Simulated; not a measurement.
# Lu4TlN: what a guessed cell relaxes into, part 2 of 3

Where does this trial cell of Lu4TlN go when cell and atoms are let free?

DFT PBE, scalar-relativistic, plane waves, PAW.

### Step 3. Rough relaxation on the coarse mesh

input.yaml

```yaml
crystal:
  lattice:
    - [0.0, 3.98613272, 3.98613272]
    - [3.98613272, 0.0, 3.98613272]
    - [3.98613272, 3.98613272, 0.0]
  atoms:
    - { symbol: Lu, position: [0.37699999, 0.37699999, 0.86900002] }
    - { symbol: Lu, position: [0.37699999, 0.86900002, 0.37699999] }
    - { symbol: Lu, position: [0.86900002, 0.37699999, 0.37699999] }
    - { symbol: Lu, position: [0.37699999, 0.37699999, 0.37699999] }
    - { symbol: Tl, position: [0.75, 0.75, 0.75] }
    - { symbol: "N", position: [0.0, 0.0, 0.0] }
basis:
  ecutwfc: 420
kpoints:
  mp_grid: { grid: [4, 4, 4] }
hamiltonian:
  xc: pbe
scf:
  occupations: { method: gaussian, width: 0.1 }
  lower_state_search: "off"
output:
  forces: true
  stress: true
  eigenvalues: true
relax:
  adjacent_minimum: "off"
  f_tol: 0.04
  max_steps: 70
  cell: { stress_tol: 0.4 }
```

Launch:

```console
$ dft run input.yaml --threads 1 --pin off --max-ram 2048MiB --backend cpu --events-out ev --progress --plain --runs-dir out
```

Output:

```text
Warning: RAYON_NUM_THREADS=1 ignored (pool sized by the plan → 1); use --threads N
Engine: dft, aarch64-unknown-linux-gnu
Pseudopotentials: kind: paw
Pseudopotential: Lu, paw, valence charge 25, recommended cutoff 420 eV (normal), Lu.paw
Pseudopotential: Tl, paw, valence charge 13, recommended cutoff 420 eV (normal), Tl.paw
Pseudopotential: N, paw, valence charge 5, recommended cutoff 420 eV (normal), N.paw
Functional definition: PBE
  parameter kappa = 0.804
  parameter beta = 0.06672455060314922
  exchange = pbe_x(kappa = kappa, mu = beta*pi^2/3)
  correlation = pbe_c(beta = beta)
Crystal: 6 atoms, lattice volume = 126.673 Å³
Basis set: ecut = 420 eV, 2445 PW (Γ), exchange–correlation on 80×80×80 points (8 copies of the dense FFT grid, shifted against one another)
Bands: 71, of which v1, the nominal top of the filled ones, is band 59 counted from 1 (58 counted from 0)
Symmetry: 24 space group operations
Space group: F-43m (ITA 216), of the structure as read, at distance tolerance 5.0e-5 Å
k-points: 8 of 64 (time reversal used)
Non-local potential: Lu, projectors of the file, l = 0: 3, l = 1: 2, l = 2: 2, l = 3: 3
Non-local potential: Tl, projectors of the file, l = 0: 2, l = 1: 2, l = 2: 2, l = 3: 1
Non-local potential: N, projectors of the file, l = 0: 2, l = 1: 2, l = 2: 1
PAW form: soft (Blöchl's): semilocal exchange-correlation on the pseudo side does not see the compensation charge
PAW one-centre angular grid: Lu, 590 points (default); XC on 64 Gauss nodes
PAW one-centre angular grid: Tl, 590 points (default); XC on 64 Gauss nodes
PAW one-centre angular grid: N, 110 points (default); XC on 64 Gauss nodes
Initial density: superposition of atomic densities (neutral atoms: chi_scale 0, normalization atom), corrected by the library's trained network
Initial wavefunctions: pseudopotential atomic-orbital guess
Functional: x = pbe(κ = 0.804, μ = 0.2195149727645171), c = pbe(β = 0.06672455060314922)
SCF iter   1: F=—  HF=-70750.296025 eV  |F-HF|=—  |Δ(HF+E_count)|=         —  Δρ=1.25e-2  dr2=4.11e-1  ethr=1.77e-3  ⟨swp⟩=6.4  Hψ=2483  notcnv=0  defer=1
preconditioner: auto → Kerker (q_TF=auto, 2.696 Å⁻¹)  [metal: Δε(μ)=0.009 eV  Ē_g=12.353 eV  σ=0.100 eV  W_gap=0.05  n_scr=50 (ndim 8)  ℏωp=34.6 eV  f_vac=0.000  D(μ)=10.36/eV (n_scr^D=112)]
SCF iter   2: F=—  HF=-70750.257111 eV  |F-HF|=—  |Δ(HF+E_count)|=   3.89e-2  Δρ=6.89e-3  dr2=1.35e-1  ethr=3.48e-4  ⟨swp⟩=2.2  Hψ=1109  notcnv=0  defer=6
SCF iter   3: F=—  HF=-70750.244384 eV  |F-HF|=—  |Δ(HF+E_count)|=   1.27e-2  Δρ=1.00e-3  dr2=1.29e-3  ethr=1.14e-4  ⟨swp⟩=2.0  Hψ=639  notcnv=0  defer=6
SCF iter   4: F=—  HF=-70750.244765 eV  |F-HF|=—  |Δ(HF+E_count)|=   3.81e-4  Δρ=7.09e-4  dr2=4.50e-4  ethr=1.09e-6  ⟨swp⟩=3.0  Hψ=1294  notcnv=0  defer=6
SCF iter   5: F=—  HF=-70750.244366 eV  |F-HF|=—  |Δ(HF+E_count)|=   3.98e-4  Δρ=2.69e-4  dr2=1.08e-4  ethr=3.81e-7  ⟨swp⟩=3.6  Hψ=1388  notcnv=0  defer=6
SCF iter   6: F=—  HF=-70750.244350 eV  |F-HF|=—  |Δ(HF+E_count)|=   1.57e-5  Δρ=1.16e-4  dr2=2.10e-5  ethr=9.18e-8  ⟨swp⟩=2.6  Hψ=1004  notcnv=0  defer=6
SCF iter   7: F=—  HF=-70750.244343 eV  |F-HF|=—  |Δ(HF+E_count)|=   7.19e-6  Δρ=4.51e-5  dr2=3.98e-6  ethr=1.78e-8  ⟨swp⟩=2.9  Hψ=1323  notcnv=0  defer=11
SCF iter   8: F=—  HF=-70750.244343 eV  |F-HF|=—  |Δ(HF+E_count)|=   4.09e-7  Δρ=1.48e-5  dr2=4.56e-7  ethr=3.37e-9  ⟨swp⟩=2.0  Hψ=878  notcnv=0  defer=11
SCF iter   9: F=-70750.244343 eV  HF=-70750.244343 eV  |F-HF|=2.74e-8  |Δ(HF+E_count)|=   6.35e-8  Δρ=3.53e-6  dr2=2.49e-8  ethr=8.47e-11  ⟨swp⟩=14.0  Hψ=4092  notcnv=0
SCF 1 converged in 9 iterations: F = -70750.244343 eV  dr2 = 2.49e-8
relax step   1: F+E_penalty+E_count = -70750.24434276 eV  Δ(F+E_penalty+E_count) = +0.000e0 eV  max|allowed force component| = 6.332e-1 eV/Å  Δτ_max = 0.0000 Å  P = +12.321 GPa  Ω = 126.673 Å³  (9 SCF iters, dr2 threshold 1.00e-7 eV, accepted)
Crystal: 6 atoms, lattice volume = 146.248 Å³
Basis set: ecut = 420 eV, 2837 PW (Γ), exchange–correlation on 80×80×80 points (8 copies of the dense FFT grid, shifted against one another)
Initial density: handed on by an earlier stage of this run
Initial wavefunctions: those handed on with the density
SCF iter   1: F=—  HF=-70751.775609 eV  |F-HF|=—  |Δ(HF+E_count)|=         —  Δρ=3.81e-2  dr2=5.73e0  ethr=3.10e-3  ⟨swp⟩=11.9  Hψ=3576  notcnv=0  defer=1
preconditioner: auto → Kerker (q_TF=auto, 2.632 Å⁻¹)  [metal: Δε(μ)=0.020 eV  Ē_g=12.173 eV  σ=0.100 eV  W_gap=0.11  n_scr=58 (ndim 8)  ℏωp=32.2 eV  f_vac=0.000  D(μ)=9.33/eV (n_scr^D=112)]
SCF iter   2: F=—  HF=-70751.306191 eV  |F-HF|=—  |Δ(HF+E_count)|=   4.69e-1  Δρ=2.09e-2  dr2=2.09e0  ethr=3.10e-3  ⟨swp⟩=3.0  Hψ=784  notcnv=0  defer=18
SCF iter   3: F=—  HF=-70751.240479 eV  |F-HF|=—  |Δ(HF+E_count)|=   6.57e-2  Δρ=7.86e-3  dr2=7.21e-2  ethr=1.77e-3  ⟨swp⟩=3.9  Hψ=1008  notcnv=0  defer=23
SCF iter   4: F=—  HF=-70751.056242 eV  |F-HF|=—  |Δ(HF+E_count)|=   1.84e-1  Δρ=5.97e-3  dr2=5.21e-2  ethr=6.11e-5  ⟨swp⟩=3.2  Hψ=1747  notcnv=0  defer=31
SCF iter   5: F=—  HF=-70751.055066 eV  |F-HF|=—  |Δ(HF+E_count)|=   1.18e-3  Δρ=4.08e-3  dr2=6.83e-2  ethr=4.42e-5  ⟨swp⟩=3.5  Hψ=1288  notcnv=0  defer=31
SCF iter   6: F=—  HF=-70751.045430 eV  |F-HF|=—  |Δ(HF+E_count)|=   9.64e-3  Δρ=1.73e-3  dr2=1.10e-2  ethr=4.42e-5  ⟨swp⟩=2.2  Hψ=1047  notcnv=0  defer=29
SCF iter   7: F=—  HF=-70751.044480 eV  |F-HF|=—  |Δ(HF+E_count)|=   9.50e-4  Δρ=6.31e-4  dr2=1.00e-3  ethr=9.35e-6  ⟨swp⟩=2.2  Hψ=897  notcnv=0  defer=29
SCF iter   8: F=—  HF=-70751.044232 eV  |F-HF|=—  |Δ(HF+E_count)|=   2.48e-4  Δρ=3.01e-4  dr2=2.55e-4  ethr=8.50e-7  ⟨swp⟩=3.2  Hψ=1165  notcnv=0  defer=29
SCF iter   9: F=—  HF=-70751.044165 eV  |F-HF|=—  |Δ(HF+E_count)|=   6.72e-5  Δρ=9.13e-5  dr2=9.98e-6  ethr=2.16e-7  ⟨swp⟩=3.1  Hψ=1350  notcnv=0  defer=29
SCF iter  10: F=—  HF=-70751.044167 eV  |F-HF|=—  |Δ(HF+E_count)|=   2.33e-6  Δρ=3.94e-5  dr2=1.16e-6  ethr=8.46e-9  ⟨swp⟩=3.0  Hψ=1448  notcnv=0  defer=29
SCF iter  11: F=—  HF=-70751.044167 eV  |F-HF|=—  |Δ(HF+E_count)|=   2.20e-8  Δρ=2.28e-5  dr2=6.52e-7  ethr=5.08e-10  ⟨swp⟩=16.4  Hψ=4129  notcnv=0
SCF iter  12: F=-70751.044167 eV  HF=-70751.044167 eV  |F-HF|=1.99e-7  |Δ(HF+E_count)|=   2.57e-8  Δρ=7.30e-6  dr2=3.00e-8  ethr=5.08e-10  ⟨swp⟩=8.9  Hψ=3287  notcnv=0
SCF 2 converged in 12 iterations: F = -70751.044167 eV  dr2 = 3.00e-8
relax step   2: F+E_penalty+E_count = -70751.04416678 eV  Δ(F+E_penalty+E_count) = -7.998e-1 eV  max|allowed force component| = 7.796e-1 eV/Å  Δτ_max = 0.0644 Å  P = +3.239 GPa  Ω = 146.248 Å³  energy of the carried Pulay correction = -1.436e-2 eV  (12 SCF iters, dr2 threshold 6.00e-7 eV, accepted)
Crystal: 6 atoms, lattice volume = 152.966 Å³
Basis set: ecut = 420 eV, 2975 PW (Γ), exchange–correlation on 80×80×80 points (8 copies of the dense FFT grid, shifted against one another)
iter 1 solved again at ethr=5.69e-4 eV; its pass at ethr=3.10e-3 eV (dr2=6.71e-1 eV) is discarded
SCF iter   1: F=—  HF=-70751.303689 eV  |F-HF|=—  |Δ(HF+E_count)|=         —  Δρ=1.29e-2  dr2=6.72e-1  ethr=5.69e-4  ⟨swp⟩=2.1  Hψ=3654  notcnv=0
preconditioner: auto → Kerker (q_TF=auto, 2.613 Å⁻¹)  [metal: Δε(μ)=0.048 eV  Ē_g=12.048 eV  σ=0.100 eV  W_gap=0.26  n_scr=58 (ndim 8)  ℏωp=31.5 eV  f_vac=0.000  D(μ)=9.34/eV (n_scr^D=112)]
SCF iter   2: F=—  HF=-70751.252607 eV  |F-HF|=—  |Δ(HF+E_count)|=   5.11e-2  Δρ=6.96e-3  dr2=2.22e-1  ethr=5.69e-4  ⟨swp⟩=1.0  Hψ=568  notcnv=0
SCF iter   3: F=—  HF=-70751.242940 eV  |F-HF|=—  |Δ(HF+E_count)|=   9.67e-3  Δρ=2.20e-3  dr2=6.12e-3  ethr=1.88e-4  ⟨swp⟩=3.0  Hψ=1042  notcnv=0
SCF iter   4: F=—  HF=-70751.230883 eV  |F-HF|=—  |Δ(HF+E_count)|=   1.21e-2  Δρ=1.60e-3  dr2=4.71e-3  ethr=5.18e-6  ⟨swp⟩=3.0  Hψ=1498  notcnv=0  defer=1
SCF iter   5: F=—  HF=-70751.230330 eV  |F-HF|=—  |Δ(HF+E_count)|=   5.53e-4  Δρ=6.33e-4  dr2=2.07e-3  ethr=4.00e-6  ⟨swp⟩=2.8  Hψ=1047  notcnv=0  defer=1
SCF iter   6: F=—  HF=-70751.230146 eV  |F-HF|=—  |Δ(HF+E_count)|=   1.84e-4  Δρ=4.20e-4  dr2=5.23e-4  ethr=1.76e-6  ⟨swp⟩=2.2  Hψ=776  notcnv=0  defer=1
SCF iter   7: F=—  HF=-70751.230086 eV  |F-HF|=—  |Δ(HF+E_count)|=   6.00e-5  Δρ=1.46e-4  dr2=3.13e-5  ethr=4.43e-7  ⟨swp⟩=2.9  Hψ=1103  notcnv=0  defer=1
SCF iter   8: F=—  HF=-70751.230085 eV  |F-HF|=—  |Δ(HF+E_count)|=   1.37e-6  Δρ=6.14e-5  dr2=6.07e-6  ethr=2.66e-8  ⟨swp⟩=2.5  Hψ=1072  notcnv=0  defer=1
SCF iter   9: F=—  HF=-70751.230082 eV  |F-HF|=—  |Δ(HF+E_count)|=   2.42e-6  Δρ=1.95e-5  dr2=3.83e-7  ethr=5.08e-10  ⟨swp⟩=11.6  Hψ=4494  notcnv=0
SCF iter  10: F=-70751.230082 eV  HF=-70751.230082 eV  |F-HF|=4.17e-8  |Δ(HF+E_count)|=   2.72e-8  Δρ=7.30e-6  dr2=8.12e-8  ethr=3.25e-10  ⟨swp⟩=7.2  Hψ=2846  notcnv=0
SCF 3 converged in 10 iterations: F = -70751.230082 eV  dr2 = 8.12e-8
relax step   3: F+E_penalty+E_count = -70751.23008229 eV  Δ(F+E_penalty+E_count) = -1.859e-1 eV  max|allowed force component| = 2.296e-1 eV/Å  Δτ_max = 0.0277 Å  P = +1.125 GPa  Ω = 152.966 Å³  energy of the carried Pulay correction = -1.883e-2 eV  (10 SCF iters, dr2 threshold 6.00e-7 eV, accepted)
[... 15 lines left out ...]
relax step   4: F+E_penalty+E_count = -70751.25346232 eV  Δ(F+E_penalty+E_count) = -2.338e-2 eV  max|allowed force component| = 1.508e-2 eV/Å  Δτ_max = 0.0121 Å  P = +0.178 GPa  Ω = 156.727 Å³  energy of the carried Pulay correction = -2.124e-2 eV  (10 SCF iters, dr2 threshold 6.00e-7 eV, accepted)
[... 12 lines left out ...]
relax step   5: F+E_penalty+E_count = -70751.29677407 eV  Δ(F+E_penalty+E_count) = -4.331e-2 eV  max|allowed force component| = 1.505e-2 eV/Å  Δτ_max = 0.0000 Å  P = +0.439 GPa  Ω = 156.727 Å³  stress off target by 4.39e-1 GPa  SCF on the basis re-selected at this cell (its energy is not comparable with the rows above)  (7 SCF iters)
[... 13 lines left out ...]
relax step   6: F+E_penalty+E_count = -70751.29836018 eV  Δ(F+E_penalty+E_count) = -1.586e-3 eV  max|allowed force component| = 4.266e-3 eV/Å  Δτ_max = 0.0007 Å  P = -0.000 GPa  Ω = 158.752 Å³  energy of the carried Pulay correction = -1.204e-3 eV  (8 SCF iters, dr2 threshold 4.81e-7 eV, accepted)
iter 1 solved again at ethr=2.57e-7 eV; its pass at ethr=3.10e-3 eV (dr2=3.03e-4 eV) is discarded
SCF iter   1: F=—  HF=-70751.299686 eV  |F-HF|=—  |Δ(HF+E_count)|=         —  Δρ=6.40e-5  dr2=8.69e-7  ethr=2.57e-7  ⟨swp⟩=5.0  Hψ=4678  notcnv=0
preconditioner: auto → Kerker (q_TF=auto, 2.597 Å⁻¹)  [metal: Δε(μ)=0.038 eV  Ē_g=11.988 eV  σ=0.100 eV  W_gap=0.20  n_scr=58 (ndim 8)  ℏωp=30.9 eV  f_vac=0.000  D(μ)=10.20/eV (n_scr^D=112)]
SCF iter   2: F=—  HF=-70751.299872 eV  |F-HF|=—  |Δ(HF+E_count)|=   1.86e-4  Δρ=3.31e-5  dr2=2.08e-7  ethr=7.36e-10  ⟨swp⟩=3.0  Hψ=1517  notcnv=0
SCF iter   3: F=—  HF=-70751.299879 eV  |F-HF|=—  |Δ(HF+E_count)|=   7.40e-6  Δρ=1.52e-5  dr2=6.44e-8  ethr=1.76e-10  ⟨swp⟩=2.2  Hψ=1049  notcnv=0
SCF iter   4: F=—  HF=-70751.299881 eV  |F-HF|=—  |Δ(HF+E_count)|=   1.59e-6  Δρ=3.14e-6  dr2=1.42e-8  ethr=5.46e-11  ⟨swp⟩=2.0  Hψ=1040  notcnv=0
iter 5 did not close the SCF: its close was put off for the readings that it lacked (scf_convergence_deferred on its scf_iter line)
SCF iter   5: F=-70751.299881 eV  HF=-70751.299881 eV  |F-HF|=4.37e-10  |Δ(HF+E_count)|=   9.21e-9  Δρ=9.78e-7  dr2=2.22e-9  ethr=1.21e-11  ⟨swp⟩=2.0  Hψ=929  notcnv=0
SCF iter   6: F=-70751.299881 eV  HF=-70751.299881 eV  |F-HF|=4.22e-10  |Δ(HF+E_count)|=  2.47e-10  Δρ=4.42e-7  dr2=5.96e-10  ethr=1.88e-12  ⟨swp⟩=7.0  Hψ=2968  notcnv=0
SCF 7 converged in 6 iterations: F = -70751.299881 eV  dr2 = 5.96e-10
relax step   7: F+E_penalty+E_count = -70751.29988095 eV  Δ(F+E_penalty+E_count) = -1.521e-3 eV  max|allowed force component| = 4.301e-3 eV/Å  Δτ_max = 0.0000 Å  P = +0.003 GPa  Ω = 158.752 Å³  stress off target by 2.99e-3 GPa  SCF on the basis re-selected at this cell (its energy is not comparable with the rows above)  (6 SCF iters)
basis re-selected at this cell: Δ(F+E_penalty+E_count) = -1.521e-3 eV, ΔP = +0.003 GPa vs the last step (what re-selecting the basis moved, of the pressure what is left beyond the Pulay correction that the steps carried, after the strain that the cell walked since its last selection, with what the two solves' SCF thresholds leave and, on support functions, any second-order correction that the steps lacked; it is no measure of the basis error at this ecutwfc). This SCF's stress stands 2.99e-3 GPa from its target on what of the cell is left free (relax.cell.stress_tol is 4.00e-1 GPa) and its largest allowed force component is 4.30e-3 eV/Å (relax.f_tol is 4.00e-2 eV/Å): within both
SCF converged after 6 iterations
Free energy (F): -70751.299881 eV
Harris-Foulkes:  -70751.299881 eV  (|F-HF|=4.22e-10)
Internal energy: -70751.248882 eV  (E = F + TS)
E sigma→0 (E₀):  -70751.274382 eV
Entropy (-TS):   -0.050999 eV (-8.500 meV/atom)
Fermi energy:    11.852005 eV
--- Per-component energies (eV) ---
  E_band       = -161.196269
  E_kinetic    = 2130.626004
  E_local      = -31167.081430  (includes V_loc(G=0)·N_el)
  E_nonlocal   = 2674.132095
  E_hartree    = 13169.019167
  E_xc         = -1158.755605
  E_vxc        = -1245.661105  (∫ρ·V_xc dr)
  E_paw        = -39792.317700  (= ΣΔE_a)
  E_vpaw       = 1108.748012  (= ΣTr[D̂ρ^β])
  E_aug_tail   = 0.000263  (compensation charges beyond the density's cutoff)
  E_ewald      = -16606.871678
  E_smearing   = -0.050999  (= −TS)
  E_closure    = -0.000000  (closes the sum)
  Σ components = -70751.299881   (vs F -70751.299881, Δ=0.00e0)
--- Forces (eV/Å), atoms counted from 1 ---
  atom   1  Lu    -0.00430117    -0.00430117     0.00430117
  atom   2  Lu    -0.00430117     0.00430117    -0.00430117
  atom   3  Lu     0.00430117    -0.00430117    -0.00430117
  atom   4  Lu     0.00430117     0.00430117     0.00430117
  atom   5  Tl     0.00000000     0.00000000     0.00000000
  atom   6  N      0.00000000     0.00000000     0.00000000
  max |Σ_I F_I| component: 1.56e-16 eV/Å
--- Stress (GPa, compression-positive) ---
        0.002995      -0.000000      -0.000000
       -0.000000       0.002995       0.000000
       -0.000000       0.000000       0.002995
  P = ⅓ Tr σ = 0.0030 GPa (0.030 kbar)
--- Band table (eV; the first three rows and the last of 8) ---
  k-point 0: bands = ["-44.5853", "-44.4822", "-44.4822", "-44.4822", "-16.0874", "-15.5805", "-15.5805", "-15.5805", "-15.4264", "-15.4264", "-14.9716", "-14.9716", "-14.9716", "-14.7271", "-14.7271", "-14.7271", "0.0889", "0.9041", "0.9041", "0.9338", "0.9338", "0.9338", "5.0824", "6.5726", "6.6077", "6.6077", "6.6077", "6.6197", "6.6197", "6.6430", "6.6430", "6.6430", "6.6667", "6.6667", "6.6667", "6.6749", "6.7067", "6.7067", "6.7067", "6.7197", "6.7335", "6.7335", "6.7509", "6.7509", "6.7509", "6.7509", "6.7509", "6.7509", "6.7893", "6.7893", "6.7893", "7.9615", "9.9152", "9.9152", "9.9152", "10.4652", "10.4652", "10.4652", "11.6971", "11.6971", "11.6971", "12.4058", "12.4058", "12.7592", "15.1121", "15.1121", "15.1121", "15.1356", "16.4697", "16.4697", "16.5551"]
  k-point 1: bands = ["-44.5746", "-44.4931", "-44.4822", "-44.4822", "-15.9811", "-15.5382", "-15.5367", "-15.5367", "-15.3905", "-15.3905", "-15.0401", "-15.0401", "-14.9715", "-14.9041", "-14.7462", "-14.7462", "0.1054", "0.9007", "0.9007", "0.9352", "0.9352", "0.9377", "5.3042", "6.5835", "6.6100", "6.6203", "6.6203", "6.6252", "6.6252", "6.6315", "6.6513", "6.6513", "6.6667", "6.6667", "6.6741", "6.6772", "6.6962", "6.7054", "6.7054", "6.7147", "6.7183", "6.7202", "6.7202", "6.7404", "6.7404", "6.7484", "6.7505", "6.7505", "6.7626", "6.7626", "6.7893", "7.9888", "9.9736", "10.1109", "10.1109", "10.5660", "10.6248", "10.6248", "11.4921", "11.8021", "11.8021", "12.7482", "12.7482", "13.7625", "13.9402", "14.3898", "14.3898", "14.6712", "15.4500", "15.4500", "16.4298"]
  k-point 2: bands = ["-44.5598", "-44.5082", "-44.4822", "-44.4822", "-15.8691", "-15.5071", "-15.5071", "-15.3517", "-15.2537", "-15.2537", "-15.2309", "-15.2005", "-15.2005", "-14.9714", "-14.7601", "-14.7601", "0.1188", "0.8976", "0.8976", "0.9362", "0.9362", "0.9447", "5.6077", "6.5952", "6.6139", "6.6258", "6.6258", "6.6362", "6.6452", "6.6452", "6.6681", "6.6706", "6.6706", "6.6729", "6.6729", "6.6729", "6.6858", "6.6858", "6.6859", "6.6972", "6.6972", "6.6994", "6.7051", "6.7267", "6.7267", "6.7436", "6.7436", "6.7463", "6.7508", "6.7508", "6.7893", "7.6565", "10.3256", "10.3256", "10.3383", "10.7932", "10.7932", "11.2770", "11.8882", "11.8882", "11.9208", "12.1973", "13.5488", "13.6337", "13.6337", "13.7656", "13.7656", "14.3487", "14.3487", "14.6864", "16.4326"]
  k-point 7: bands = ["-44.5352", "-44.5328", "-44.4822", "-44.4822", "-15.6143", "-15.6049", "-15.4384", "-15.4329", "-15.2598", "-15.2491", "-15.2491", "-15.2426", "-15.0643", "-15.0642", "-14.8379", "-14.8375", "0.1256", "0.8912", "0.8987", "0.9326", "0.9358", "0.9528", "5.7710", "6.6260", "6.6267", "6.6268", "6.6319", "6.6402", "6.6422", "6.6555", "6.6558", "6.6645", "6.6663", "6.6732", "6.6749", "6.6765", "6.6777", "6.6871", "6.6883", "6.6968", "6.6981", "6.7045", "6.7053", "6.7135", "6.7152", "6.7266", "6.7269", "6.7499", "6.7504", "6.7506", "6.7507", "8.5603", "8.6322", "10.5567", "10.5815", "10.7663", "10.9496", "11.9696", "12.0248", "12.0330", "12.1331", "12.8480", "13.1085", "13.1623", "13.2634", "13.8140", "14.2888", "14.3294", "14.3666", "14.9495", "15.0073"]
--- Relaxed structure (5 steps of the walk, 5 accepted, 2 SCFs on fresh bases) ---
  F+E_penalty+E_count = -70751.29988095 eV   max|allowed force component| = 4.301e-3 eV/Å   (the final SCF, on the basis selected at the relaxed cell)
  cell:  # Å, volume = 158.7523 Å³
    - [7.676295077246436e-33, 4.297639538156594, 4.297639538156594]
    - [4.297639538156594, 3.494210409992579e-33, 4.297639538156594]
    - [4.297639538156594, 4.297639538156594, 1.7363070083311408e-33]
  atoms:
    - { symbol: Lu, position: [0.37526548846860913, 0.37526548846860913, 0.8742035345941728] }
    - { symbol: Lu, position: [0.37526548846860913, 0.8742035345941728, 0.3752654884686091] }
    - { symbol: Lu, position: [0.8742035345941728, 0.37526548846860913, 0.3752654884686091] }
    - { symbol: Lu, position: [0.37526548846860913, 0.37526548846860913, 0.37526548846860913] }
    - { symbol: Tl, position: [0.75, 0.75, 0.75] }
    - { symbol: N, position: [2.981694633575542e-17, 3.050146329971187e-17, 2.996200953341508e-17] }
```

It took 86 s on 1 thread of Arm Neoverse V1, shared host; peak memory 0.44 GiB.

Step by step:

```
step  E - E(step 1) (eV/cell)  largest force component (eV/Å)  pressure (GPa)  volume (Å³)
   1                   0.0000                          0.6332           12.32       126.67
   2                  -0.7998                          0.7796            3.24       146.25
   3                  -0.9857                          0.2296            1.13       152.97
   4                  -1.0091                          0.0151            0.18       156.73
   5                  -1.0524                          0.0150            0.44       156.73
   6                  -1.0540                          0.0043            0.00       158.75
   7                  -1.0555                          0.0043            0.00       158.75
```

Step 1 is the start. Steps 5, 7 each repeat the geometry before them on a plane-wave basis chosen anew, so the energy can jump there without any move.

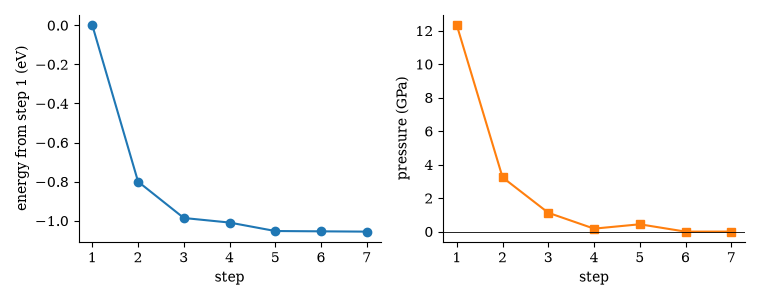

Energy and pressure along the relaxation.

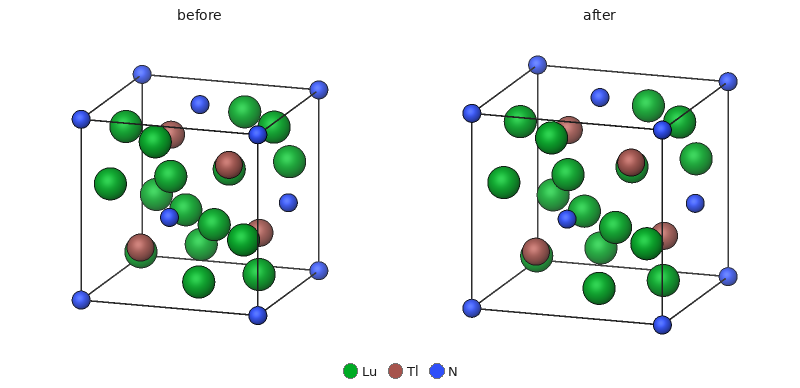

Before and after, at one scale.

Lengths and angles in the start's conventional setting:

|  | before | after | change |
| --- | --- | --- | --- |
| a (Å) | 7.972 | 8.595 | +7.8 % |
| b (Å) | 7.972 | 8.595 | +7.8 % |
| c (Å) | 7.972 | 8.595 | +7.8 % |
| volume (Å³/atom) | 21.11 | 26.46 | +25.3 % |
| shortest distance (Å) | 2.774 | 3.032 | +9.3 % |
| space group (0.01 Å) | F-43m | F-43m | same |

The run keeps the 24 symmetry operations of the start, so it could not have lowered the symmetry.

[end of part 2 of 3]
